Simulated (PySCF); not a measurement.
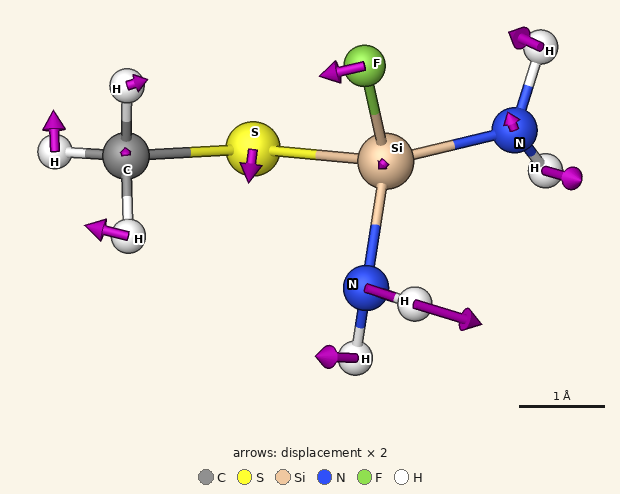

This is a relaxation of CH$_{7}$FN$_{2}$SSi. The starting structure is drawn; purple arrows show the displacements, 2 times their true length. The two geometries are superimposed by the best rigid fit.

The picture is a ball-and-stick view, seen at a tilt.

The start comes from GFN2-xTB. Its atoms were then displaced at random by about 0.01 Å.

Method: PySCF 2.14.0, density-fitted response routines, PBE0-D3(BJ)/def2-SVP geometry optimisation, gas phase. 

> What did the optimiser do to the structure, and how much energy did it gain?

The atom that moves furthest after the best rigid fit is an H atom (0.47 Å). Largest moves by element: H 0.47 Å, N 0.40 Å, F 0.28 Å, S 0.21 Å, Si 0.07 Å, C 0.05 Å. Near-neighbour distances that change, for instance: C–H 1.044 → 1.098 Å, N–Si 1.666 → 1.703 Å, H–N 0.986 → 1.011 Å, S–Si 2.154 → 2.134 Å. Bond angles that change, for instance: N–Si–N 118.7° → 108.9°, N–Si–F 104.3° → 112.9°, H–N–H 106.7° → 112.5°. Among other motions, groups turn about N–Si by about 25°. The energy falls by 5.13 kcal/mol in 28 geometry steps.

Timing: the PBE0-D3(BJ)/def2-SVP geometry optimisation behind this (13 atoms in its input) took 3.4 min of wall time on one thread of Arm Neoverse V1, with a peak memory of 0.53 GiB. The host was shared with other jobs.
